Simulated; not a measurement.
# TiGaSe3: a trial structure relaxed

Aim: relax a trial structure of TiGaSe3 and see where it ends.

Program: an electronic-structure code. Level of theory: DFT PBE, scalar-relativistic, plane waves, PAW. These are calculated values, not measurements.

## Step 1: Starting point

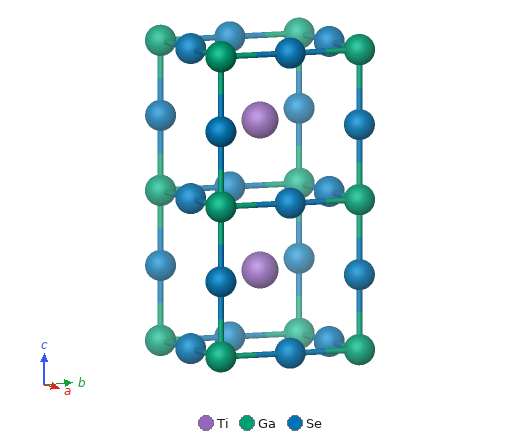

The starting structure, seen slightly off an axis (titanium purple, gallium teal, selenium blue). 1×1×2 cells are drawn. Atoms on the faces are drawn again on the opposite ones.

Coordinates:

```cif
data_structure
_symmetry_space_group_name_H-M 'P 1'
_symmetry_Int_Tables_number 1
_cell_length_a 5.1913
_cell_length_b 5.1913
_cell_length_c 5.1913
_cell_angle_alpha 90.000
_cell_angle_beta 90.000
_cell_angle_gamma 90.000
_cell_volume 139.91
loop_
_atom_site_label
_atom_site_type_symbol
_atom_site_fract_x
_atom_site_fract_y
_atom_site_fract_z
_atom_site_occupancy
Ti1 Ti 0.50000 0.50000 0.50000 1
Ga1 Ga 0.00000 0.00000 0.00000 1
Se1 Se 0.50000 0.00000 0.00000 1
Se2 Se 0.00000 0.50000 0.00000 1
Se3 Se 0.00000 0.00000 0.50000 1
```

The cell is invented: random cell by space group and Wyckoff sites (Pm-3m, No. 221). Lengths come from tabulated atomic sizes and are only a guess.

## Step 2: A first look at the guess

input.yaml reads:

```yaml
crystal:
  lattice:
    - [5.19132954, 0.0, 0.0]
    - [0.0, 5.19132954, 0.0]
    - [0.0, 0.0, 5.19132954]
  atoms:
    - { symbol: Ti, position: [0.5, 0.5, 0.5], spin: 1.0 }
    - { symbol: Ga, position: [0.0, 0.0, 0.0] }
    - { symbol: Se, position: [0.5, 0.0, 0.0] }
    - { symbol: Se, position: [0.0, 0.5, 0.0] }
    - { symbol: Se, position: [0.0, 0.0, 0.5] }
basis:
  ecutwfc: 420
kpoints:
  mp_grid: { grid: [4, 4, 4] }
hamiltonian:
  xc: pbe
scf:
  occupations: { method: gaussian, width: 0.1 }
  lower_state_search: "off"
output:
  forces: true
  stress: true
  eigenvalues: true
  populations: true
magnetization:
  spin_polarized: true
```

On the command line:

```bash
$ dft run input.yaml --threads 1 --pin off --max-ram 2560MiB --backend cpu --events-out ev --progress --plain --runs-dir out
```

Standard output, cut to the lines that bear on the results:

```text
[...]
SCF converged after 22 iterations
Magnetization: 1.1644 μB (37.0822 up, 35.9178 down)
Absolute magnetization: 2.9118 μB (∫|ρ↑−ρ↓|, with the PAW one-centre terms)
Spin contamination: 0.5245 ħ² per cell (⟨S²⟩ above its minimum at these occupations)
Per-site moments (μB) at R_I (Å): [(1.882671115158529, 1.5142150324570667), (0.014570647945079044, 1.070711717625), (-0.19644612683873228, 1.070711717625), (-0.19644612683873228, 1.070711717625), (-0.1964461268387323, 1.070711717625)]
Free energy (F): -22688.244183 eV
[...]
E sigma→0 (E₀):  -22688.238543 eV
Entropy (-TS):   -0.011280 eV (-2.256 meV/atom)
Fermi energy:    6.142768 eV
[...]
--- Forces (eV/Å), atoms counted from 1 ---
  atom   1  Ti     0.00000000    -0.00000000    -0.00000000
  atom   2  Ga    -0.00000000     0.00000000     0.00000000
  atom   3  Se    -0.00000000    -0.00000000    -0.00000000
  atom   4  Se    -0.00000000     0.00000000    -0.00000000
  atom   5  Se    -0.00000000     0.00000000     0.00000000
[...]
--- Stress (GPa, compression-positive) ---
       -6.088323       0.000000       0.000000
       -0.000000      -6.088323      -0.000000
       -0.000000       0.000000      -6.088323
  P = ⅓ Tr σ = -6.0883 GPa (-60.883 kbar)
--- Band table (eV; the first three rows and the last of 20) ---
[...]
--- Löwdin populations: 5 sites ---
  site symbol       q [e]    m [muB]
     0     Ti     10.9553     2.0651
     1     Ga     12.9574     0.0324
     2     Se     16.2906    -0.3169
     3     Se     16.2906    -0.3169
     4     Se     16.2906    -0.3169
  spilling = 0.002952 (of n_electrons = 73.000000)
```

Wall time 7.9 s (1 thread of Intel Xeon Gold 6455B (Sapphire Rapids), shared host); peak memory 0.5 GiB.

By site:

| atom | moment in the atom's sphere (μB) | Löwdin electrons |
| --- | --- | --- |
| Ti1 | 1.88 | 10.96 |
| Ga2 | 0.01 | 12.96 |
| Se3 | -0.20 | 16.29 |
| Se4 | -0.20 | 16.29 |
| Se5 | -0.20 | 16.29 |

The Löwdin counts miss 0.22 of the 73 electrons, which the atomic orbitals do not span, so they are no charges.

The probe gives pressure -6.1 GPa, largest force 0.00 eV/Å, gap on this mesh none (metal). A cheap, loose relaxation comes first.

## Step 3: Rough relaxation on the coarse mesh

input.yaml: that of step 2 with these lines changed.

```diff
@@ -27 +27,6 @@
   spin_polarized: true
+relax:
+  adjacent_minimum: "off"
+  f_tol: 0.04
+  max_steps: 70
+  cell: { stress_tol: 0.4 }
```

On the command line:

```bash
$ dft run input.yaml --threads 1 --pin off --max-ram 2560MiB --backend cpu --events-out ev --progress --plain --runs-dir out
```

Standard output:

```text
Warning: RAYON_NUM_THREADS=1 ignored (pool sized by the plan → 1); use --threads N
Engine: dft, x86_64-unknown-linux-gnu
Pseudopotentials: kind: paw
Pseudopotential: Ti, paw, valence charge 12, recommended cutoff 420 eV (normal), Ti.paw
Pseudopotential: Ga, paw, valence charge 13, recommended cutoff 420 eV (normal), Ga.paw
Pseudopotential: Se, paw, valence charge 16, recommended cutoff 420 eV (normal), Se.paw
Functional definition: PBE
  parameter kappa = 0.804
  parameter beta = 0.06672455060314922
  exchange = pbe_x(kappa = kappa, mu = beta*pi^2/3)
  correlation = pbe_c(beta = beta)
Crystal: 5 atoms, lattice volume = 139.906 Å³
Basis set: ecut = 420 eV, 2777 PW (Γ), exchange–correlation on 72×72×72 points (8 copies of the dense FFT grid, shifted against one another)
Bands: 45, of which v1, the nominal top of the filled ones, is band 37 counted from 1 (36 counted from 0)
Symmetry: 48 space group operations
Space group: Pm-3m (ITA 221), of the structure as read, at distance tolerance 5.2e-5 Å
Magnetic group: BNS 221.92 (UNI 1594), of the structure as read, at distance tolerance 5.2e-5 Å
k-points: 10 of 64
Non-local potential: Ti, projectors of the file, l = 0: 3, l = 1: 2, l = 2: 3, l = 3: 1
Non-local potential: Ga, projectors of the file, l = 0: 2, l = 1: 2, l = 2: 3, l = 3: 1
Non-local potential: Se, projectors of the file, l = 0: 2, l = 1: 2, l = 2: 3, l = 3: 1
PAW form: soft (Blöchl's): semilocal exchange-correlation on the pseudo side does not see the compensation charge
PAW one-centre angular grid: Ti, 590 points (default); XC on 64 Gauss nodes
PAW one-centre angular grid: Ga, 590 points (default); XC on 64 Gauss nodes
PAW one-centre angular grid: Se, 590 points (default); XC on 64 Gauss nodes
Initial density: superposition of atomic densities (chi_scale 0.1, normalization cell, long waves kept (reshape's long-wave potential 0.01 eV rms))
Starting moments: Σ|m| = 1 μB on 1 of 5 sites
Initial wavefunctions: pseudopotential atomic-orbital guess
Functional: x = pbe(κ = 0.804, μ = 0.2195149727645171), c = pbe(β = 0.06672455060314922)
SCF iter   1: F=—  HF=-22688.894231 eV  |F-HF|=—  |Δ(HF+E_count)|=         —  Δρ=8.87e-2 (↑8.87e-2 ↓1.87e-2)  dr2=2.89e1  dr2_m=1.97e0  M=2.591 μB ∫|m|=3.331 μB  β_m=1.00  ethr=3.10e-3  ⟨swp⟩=5.8  Hψ=3231  notcnv=0
preconditioner: auto → Kerker (q_TF=auto, 2.448 Å⁻¹)  [metal: Δε(μ)=0.061 eV  Ē_g=9.054 eV  σ=0.100 eV  W_gap=0.32  n_scr=32 (ndim 8)  ℏωp=18.6 eV  f_vac=0.006  D(μ)=8.08/eV (n_scr^D=80)]
spin=Collinear: Kerker preconditioning applied to the charge; magnetization (m = ρ↑ − ρ↓) channel mixes plain (no charge-response kernel on spin).
SCF iter   2: F=—  HF=-22689.832950 eV  |F-HF|=—  |Δ(HF+E_count)|=   9.39e-1  Δρ=9.17e-2 (↑9.17e-2 ↓1.80e-2)  dr2=2.35e1  dr2_m=3.02e0  M=0.156 μB ∫|m|=0.728 μB  β_m=0.30  ethr=3.10e-3  ⟨swp⟩=3.1  Hψ=2041  notcnv=0  defer=34
SCF iter   3: F=—  HF=-22688.317633 eV  |F-HF|=—  |Δ(HF+E_count)|=    1.52e0  Δρ=4.29e-2 (↑4.29e-2 ↓1.18e-2)  dr2=6.26e0  dr2_m=5.83e-1  M=0.591 μB ∫|m|=1.523 μB  β_m=0.30  ethr=3.10e-3  ⟨swp⟩=3.0  Hψ=1560  notcnv=0  defer=29
SCF iter   4: F=—  HF=-22697.833733 eV  |F-HF|=—  |Δ(HF+E_count)|=    9.52e0  Δρ=1.72e-1 (↑1.54e-1 ↓1.72e-1)  dr2=3.02e2  dr2_m=1.13e-1  M=0.669 μB ∫|m|=1.369 μB  β_m=0.30  ethr=3.10e-3  ⟨swp⟩=3.4  Hψ=1988  notcnv=0  defer=27
SCF iter   5: F=—  HF=-22689.027798 eV  |F-HF|=—  |Δ(HF+E_count)|=    8.81e0  Δρ=5.55e-2 (↑5.55e-2 ↓1.74e-2)  dr2=1.61e1  dr2_m=5.08e-1  M=0.157 μB ∫|m|=0.739 μB  β_m=0.30  ethr=3.10e-3  ⟨swp⟩=3.4  Hψ=2054  notcnv=0  defer=44
SCF iter   6: F=—  HF=-22688.502666 eV  |F-HF|=—  |Δ(HF+E_count)|=   5.25e-1  Δρ=3.88e-2 (↑3.88e-2 ↓1.87e-2)  dr2=1.00e1  dr2_m=1.41e-1  M=0.273 μB ∫|m|=0.941 μB  β_m=0.30  ethr=3.10e-3  ⟨swp⟩=2.2  Hψ=1168  notcnv=0  defer=31
SCF iter   7: F=—  HF=-22688.016345 eV  |F-HF|=—  |Δ(HF+E_count)|=   4.86e-1  Δρ=1.44e-2 (↑4.51e-3 ↓1.44e-2)  dr2=3.75e-1  dr2_m=9.05e-2  M=1.010 μB ∫|m|=1.779 μB  β_m=1.00  ethr=3.10e-3  ⟨swp⟩=2.0  Hψ=1027  notcnv=0  defer=31
SCF iter   8: F=—  HF=-22688.089358 eV  |F-HF|=—  |Δ(HF+E_count)|=   7.30e-2  Δρ=9.32e-3 (↑4.28e-3 ↓9.32e-3)  dr2=2.67e-1  dr2_m=2.48e-2  M=1.138 μB ∫|m|=2.159 μB  β_m=1.00  ethr=5.14e-4  ⟨swp⟩=2.1  Hψ=1031  notcnv=0  defer=31
SCF iter   9: F=—  HF=-22688.138362 eV  |F-HF|=—  |Δ(HF+E_count)|=   4.90e-2  Δρ=7.12e-3 (↑7.08e-3 ↓7.12e-3)  dr2=4.53e-1  dr2_m=2.62e-3  M=1.135 μB ∫|m|=2.272 μB  β_m=0.30  ethr=3.66e-4  ⟨swp⟩=1.5  Hψ=939  notcnv=0  defer=31
Mixer restart at iter 9: flushing history
spin-set hold released at iteration 9 (site moments contracting): the magnetisation degrees of freedom join the quasi-Newton model from the next iteration; the mixer history was flushed
SCF iter  10: F=—  HF=-22688.189510 eV  |F-HF|=—  |Δ(HF+E_count)|=   5.11e-2  Δρ=2.49e-2 (↑2.49e-2 ↓3.48e-3)  dr2=1.47e0  dr2_m=2.38e-1  M=1.404 μB ∫|m|=3.098 μB  β_m=0.12  ethr=3.66e-4  ⟨swp⟩=2.0  Hψ=1196  notcnv=0  defer=31  recentre
SCF iter  11: F=—  HF=-22688.145770 eV  |F-HF|=—  |Δ(HF+E_count)|=   4.37e-2  Δρ=5.92e-3 (↑4.91e-3 ↓5.92e-3)  dr2=1.48e-1  dr2_m=9.67e-3  M=1.155 μB ∫|m|=2.441 μB  β_m=0.08  ethr=3.66e-4  ⟨swp⟩=2.0  Hψ=1093  notcnv=0  defer=31
SCF iter  12: F=—  HF=-22688.179180 eV  |F-HF|=—  |Δ(HF+E_count)|=   3.34e-2  Δρ=7.15e-3 (↑7.15e-3 ↓3.99e-3)  dr2=2.12e-2  dr2_m=2.98e-2  M=1.173 μB ∫|m|=2.736 μB  β_m=0.09  ethr=2.02e-4  ⟨swp⟩=1.4  Hψ=912  notcnv=0  defer=33
SCF iter  13: F=—  HF=-22688.222942 eV  |F-HF|=—  |Δ(HF+E_count)|=   4.38e-2  Δρ=5.14e-3 (↑5.14e-3 ↓3.66e-3)  dr2=1.66e-1  dr2_m=1.56e-3  M=1.153 μB ∫|m|=2.590 μB  β_m=0.20  ethr=2.91e-5  ⟨swp⟩=2.0  Hψ=1710  notcnv=0  defer=31
SCF iter  14: F=—  HF=-22688.241267 eV  |F-HF|=—  |Δ(HF+E_count)|=   1.83e-2  Δρ=2.59e-3 (↑2.59e-3 ↓1.75e-3)  dr2=4.02e-2  dr2_m=4.45e-4  M=1.158 μB ∫|m|=2.786 μB  β_m=0.34  ethr=2.91e-5  ⟨swp⟩=2.0  Hψ=1353  notcnv=0  defer=32
SCF iter  15: F=—  HF=-22688.243588 eV  |F-HF|=—  |Δ(HF+E_count)|=   2.32e-3  Δρ=5.78e-4 (↑4.69e-4 ↓5.78e-4)  dr2=6.59e-4  dr2_m=1.22e-4  M=1.163 μB ∫|m|=2.927 μB  β_m=0.58  ethr=2.91e-5  ⟨swp⟩=1.5  Hψ=951  notcnv=0  defer=36
SCF iter  16: F=—  HF=-22688.244041 eV  |F-HF|=—  |Δ(HF+E_count)|=   4.53e-4  Δρ=4.81e-4 (↑4.81e-4 ↓1.82e-4)  dr2=4.13e-4  dr2_m=9.19e-5  M=1.164 μB ∫|m|=2.953 μB  β_m=0.72  ethr=9.03e-7  ⟨swp⟩=2.2  Hψ=1333  notcnv=0  defer=36
SCF iter  17: F=—  HF=-22688.244138 eV  |F-HF|=—  |Δ(HF+E_count)|=   9.65e-5  Δρ=1.66e-4 (↑1.66e-4 ↓4.70e-5)  dr2=2.91e-5  dr2_m=7.30e-6  M=1.164 μB ∫|m|=2.947 μB  β_m=0.80  ethr=5.65e-7  ⟨swp⟩=1.8  Hψ=952  notcnv=0  defer=36
SCF iter  18: F=—  HF=-22688.244182 eV  |F-HF|=—  |Δ(HF+E_count)|=   4.39e-5  Δρ=9.71e-5 (↑9.71e-5 ↓1.95e-5)  dr2=2.86e-5  dr2_m=2.69e-6  M=1.164 μB ∫|m|=2.946 μB  β_m=0.77  ethr=3.98e-8  ⟨swp⟩=2.3  Hψ=1449  notcnv=0  defer=36
SCF iter  19: F=—  HF=-22688.244184 eV  |F-HF|=—  |Δ(HF+E_count)|=   2.11e-6  Δρ=5.86e-5 (↑5.86e-5 ↓6.32e-6)  dr2=1.35e-5  dr2_m=9.81e-7  M=1.164 μB ∫|m|=2.946 μB  β_m=0.70  ethr=3.91e-8  ⟨swp⟩=2.0  Hψ=981  notcnv=0  defer=36
SCF iter  20: F=—  HF=-22688.244183 eV  |F-HF|=—  |Δ(HF+E_count)|=   3.95e-7  Δρ=2.30e-5 (↑2.30e-5 ↓4.63e-6)  dr2=2.31e-6  dr2_m=1.41e-7  M=1.164 μB ∫|m|=2.947 μB  β_m=0.68  ethr=1.85e-8  ⟨swp⟩=1.0  Hψ=862  notcnv=0  defer=36
SCF iter  21: F=—  HF=-22688.244183 eV  |F-HF|=—  |Δ(HF+E_count)|=   1.13e-7  Δρ=1.07e-5 (↑1.07e-5 ↓1.85e-6)  dr2=4.66e-7  dr2_m=3.64e-8  M=1.164 μB ∫|m|=2.947 μB  β_m=0.69  ethr=3.16e-9  ⟨swp⟩=1.0  Hψ=862  notcnv=0  defer=36
SCF iter  22: F=-22688.244183 eV  HF=-22688.244183 eV  |F-HF|=2.81e-9  |Δ(HF+E_count)|=   1.15e-8  Δρ=8.34e-7 (↑8.34e-7 ↓8.21e-7)  dr2=7.46e-9  dr2_m=8.97e-11  M=1.164 μB ∫|m|=2.947 μB  ethr=1.37e-10  ⟨swp⟩=7.3  Hψ=3159  notcnv=0
SCF 1 converged in 22 iterations: F = -22688.244183 eV  dr2 = 7.46e-9
relax step   1: F+E_penalty+E_count = -22688.24418333 eV  Δ(F+E_penalty+E_count) = +0.000e0 eV  max|allowed force component| = 4.595e-29 eV/Å  Δτ_max = 0.0000 Å  P = -6.088 GPa  Ω = 139.906 Å³  (22 SCF iters, dr2 threshold 1.00e-7 eV, accepted)
[... 24 lines left out ...]
relax step   2: F+E_penalty+E_count = -22688.69955193 eV  Δ(F+E_penalty+E_count) = -4.554e-1 eV  max|allowed force component| = 4.970e-30 eV/Å  Δτ_max = 0.0000 Å  P = -0.842 GPa  Ω = 121.108 Å³  energy of the carried Pulay correction = +2.315e-3 eV  (11 SCF iters, dr2 threshold 5.00e-7 eV, accepted)
[... 13 lines left out ...]
relax step   3: F+E_penalty+E_count = -22688.70432125 eV  Δ(F+E_penalty+E_count) = -4.769e-3 eV  max|allowed force component| = 7.152e-30 eV/Å  Δτ_max = 0.0000 Å  P = +0.309 GPa  Ω = 118.555 Å³  energy of the carried Pulay correction = +2.656e-3 eV  (7 SCF iters, dr2 threshold 5.00e-7 eV, accepted)
[... 13 lines left out ...]
relax step   4: F+E_penalty+E_count = -22688.70162259 eV  Δ(F+E_penalty+E_count) = +2.699e-3 eV  max|allowed force component| = 7.310e-30 eV/Å  Δτ_max = 0.0000 Å  P = +0.306 GPa  Ω = 118.555 Å³  stress off target by 3.06e-1 GPa  SCF on the basis re-selected at this cell (its energy is not comparable with the rows above)  (8 SCF iters)
basis re-selected at this cell: Δ(F+E_penalty+E_count) = +2.699e-3 eV, ΔP = -0.004 GPa vs the last step (what re-selecting the basis moved, of the pressure what is left beyond the Pulay correction that the steps carried, after the strain that the cell walked since its last selection, with what the two solves' SCF thresholds leave and, on support functions, any second-order correction that the steps lacked; it is no measure of the basis error at this ecutwfc). This SCF's stress stands 3.06e-1 GPa from its target on what of the cell is left free (relax.cell.stress_tol is 4.00e-1 GPa) and its largest allowed force component is 7.31e-30 eV/Å (relax.f_tol is 4.00e-2 eV/Å): within both
SCF converged after 8 iterations
Magnetization: 1.1615 μB (37.0808 up, 35.9192 down)
Absolute magnetization: 2.4909 μB (∫|ρ↑−ρ↓|, with the PAW one-centre terms)
Spin contamination: 0.3337 ħ² per cell (⟨S²⟩ above its minimum at these occupations)
Per-site moments (μB) at R_I (Å): [(1.6616367303697377, 1.4328976185642817), (0.01414369061154232, 1.0132116228328585), (-0.1419127386193039, 1.0132116228328587), (-0.141912738619304, 1.0132116228328587), (-0.14191273861930404, 1.0132116228328585)]
Free energy (F): -22688.701623 eV
Harris-Foulkes:  -22688.701623 eV  (|F-HF|=3.17e-10)
Internal energy: -22688.682642 eV  (E = F + TS)
E sigma→0 (E₀):  -22688.692132 eV
Entropy (-TS):   -0.018980 eV (-3.796 meV/atom)
Fermi energy:    8.232937 eV
--- Per-component energies (eV) ---
  E_band       = -1402.041922
  E_kinetic    = 738.379867
  E_local      = -10603.615480  (includes V_loc(G=0)·N_el)
  E_nonlocal   = -1346.984993
  E_hartree    = 5105.386943
  E_xc         = -475.820185
  E_vxc        = -470.013251  (∫ρ·V_xc dr)
  E_paw        = -8773.827165  (= ΣΔE_a)
  E_vpaw       = 69.418440  (= ΣTr[D̂ρ^β])
  E_aug_tail   = -0.001765  (compensation charges beyond the density's cutoff)
  E_ewald      = -7332.199863
  E_smearing   = -0.018980  (= −TS)
  E_closure    = 0.000000  (closes the sum)
  Σ components = -22688.701623   (vs F -22688.701623, Δ=0.00e0)
--- Forces (eV/Å), atoms counted from 1 ---
  atom   1  Ti     0.00000000    -0.00000000    -0.00000000
  atom   2  Ga     0.00000000     0.00000000    -0.00000000
  atom   3  Se     0.00000000     0.00000000    -0.00000000
  atom   4  Se     0.00000000     0.00000000    -0.00000000
  atom   5  Se     0.00000000     0.00000000     0.00000000
  max |Σ_I F_I| component: 7.10e-30 eV/Å
--- Stress (GPa, compression-positive) ---
        0.305605       0.000000      -0.000000
        0.000000       0.305605       0.000000
       -0.000000       0.000000       0.305605
  P = ⅓ Tr σ = 0.3056 GPa (3.056 kbar)
--- Band table (eV; the first three rows and the last of 20) ---
  k-point 0 ↑: bands = ["-50.0623", "-38.9315", "-38.9297", "-38.9297", "-38.9116", "-38.9116", "-38.9116", "-38.9084", "-38.9084", "-38.9084", "-38.8752", "-38.8752", "-38.8752", "-38.8749", "-38.8749", "-38.8735", "-26.3071", "-26.3071", "-26.3071", "-6.8421", "-6.8421", "-6.5384", "-6.5384", "-6.5384", "-5.8786", "-2.9883", "-2.9883", "3.1849", "3.1849", "3.1849", "5.7752", "7.5090", "7.5090", "7.5090", "7.7973", "7.7973", "7.7973", "7.8140", "7.8140", "8.3725", "8.3725", "8.3725", "9.2760", "14.4827", "14.4827"]
[... 3 lines left out ...]
--- Relaxed structure (3 steps of the walk, 3 accepted, 1 SCFs on fresh bases) ---
  F+E_penalty+E_count = -22688.70162259 eV   max|allowed force component| = 7.310e-30 eV/Å   (the final SCF, on the basis selected at the relaxed cell)
  cell:  # Å, volume = 118.5547 Å³
    - [4.91254120161386, -2.5679065925163142e-33, 5.135813185032629e-34]
    - [-2.5679065925163142e-33, 4.91254120161386, 6.419766481290786e-35]
    - [5.135813185032629e-34, 6.419766481290786e-35, 4.912541201613859]
  atoms:
    - { symbol: Ti, position: [0.5, 0.5, 0.5] }
    - { symbol: Ga, position: [-6.183162166670327e-35, 2.550554393752136e-35, 4.019055408336433e-36] }
    - { symbol: Se, position: [0.5, 2.3186858125020074e-35, 4.0190554083364296e-36] }
    - { symbol: Se, position: [-6.183162166671335e-35, 0.5, 2.4732648666683835e-36] }
    - { symbol: Se, position: [-7.419794600005706e-35, 1.7776591229182176e-35, 0.5] }
--- Löwdin populations: 5 sites ---
  site symbol       q [e]    m [muB]
     0     Ti     11.0000     1.8594
     1     Ga     12.9754     0.0298
     2     Se     16.2564    -0.2479
     3     Se     16.2564    -0.2479
     4     Se     16.2564    -0.2479
  spilling = 0.003497 (of n_electrons = 73.000000)
```

It took 23 s on 1 thread of Intel Xeon Gold 6455B (Sapphire Rapids), shared host; peak memory 0.53 GiB.

The steps of the relaxation:

```csv
step,E - E(step 1) (eV/cell),largest force component (eV/Å),pressure (GPa),volume (Å³)
1,0.0000,0.0000,-6.09,139.91
2,-0.4554,0.0000,-0.84,121.11
3,-0.4601,0.0000,0.31,118.55
4,-0.4574,0.0000,0.31,118.55
```

Step 1 is the start. Step 4 repeats the geometry before it on a plane-wave basis chosen anew for that cell, so its energy need not be comparable with the rows above.

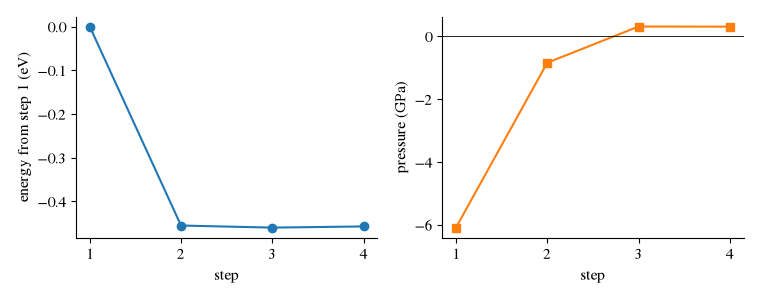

Energy and pressure along the relaxation.

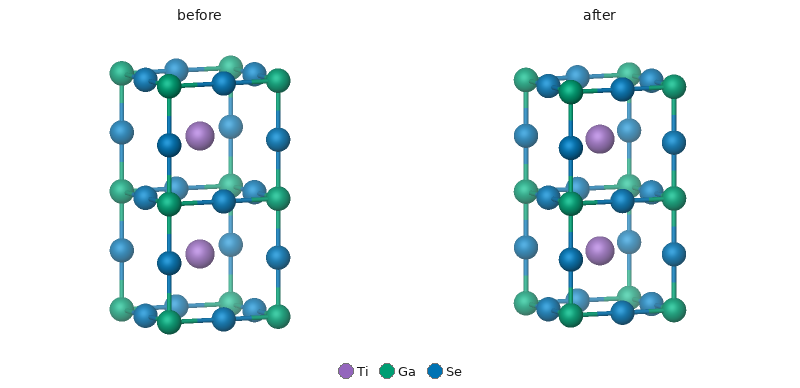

Before and after, at one scale.

|  | before | after | change |
| --- | --- | --- | --- |
| a (Å) | 5.191 | 4.913 | -5.4 % |
| b (Å) | 5.191 | 4.913 | -5.4 % |
| c (Å) | 5.191 | 4.913 | -5.4 % |
| volume (Å³/atom) | 27.98 | 23.71 | -15.3 % |
| shortest distance (Å) | 2.596 | 2.456 | -5.4 % |
| space group (0.01 Å) | Pm-3m | Pm-3m | same |

Forces and stress were held to the start's 48 operations: a distortion of lower symmetry was not tested.

By site:

| atom | moment in the atom's sphere (μB) | Löwdin electrons |
| --- | --- | --- |
| Ti1 | 1.66 | 11.00 |
| Ga2 | 0.01 | 12.98 |
| Se3 | -0.14 | 16.26 |
| Se4 | -0.14 | 16.26 |
| Se5 | -0.14 | 16.26 |

The Löwdin counts miss 0.25 of the 73 electrons, which the atomic orbitals do not span, so they are no charges.

[end of part 1 of 2]
